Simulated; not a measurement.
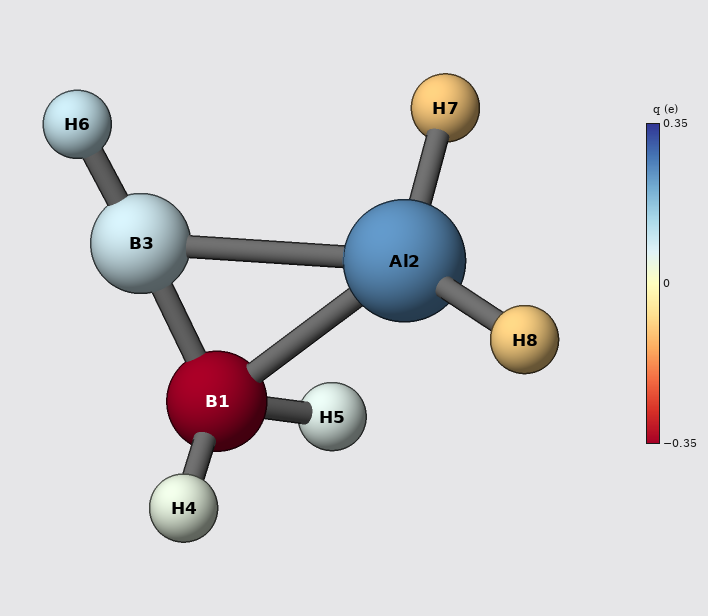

Atoms are coloured by their Mulliken charges. The geometry was computed by an optimisation with PBE0-D4/def2-TZVP. No frequency run is at hand to confirm it as a minimum. Level of theory: RKS PBE0-D4/def2-TZVP.

List the Mulliken charges.

```json
{"atom": "B1", "value (e)": "−0.35"}
{"atom": "Al2", "value (e)": "0.24"}
{"atom": "B3", "value (e)": "0.09"}
{"atom": "H4", "value (e)": "0.04"}
{"atom": "H5", "value (e)": "0.06"}
{"atom": "H6", "value (e)": "0.10"}
{"atom": "H7", "value (e)": "−0.10"}
{"atom": "H8", "value (e)": "−0.09"}
```

Mulliken values depend strongly on the basis set and can even reverse the polarity of a bond.

Time and hardware: the PBE0-D4/def2-TZVP run behind this (8 atoms in its input) needed 52 s on 2 threads of Arm Neoverse V2. The host was shared, so the time is rough. The program was a development build.
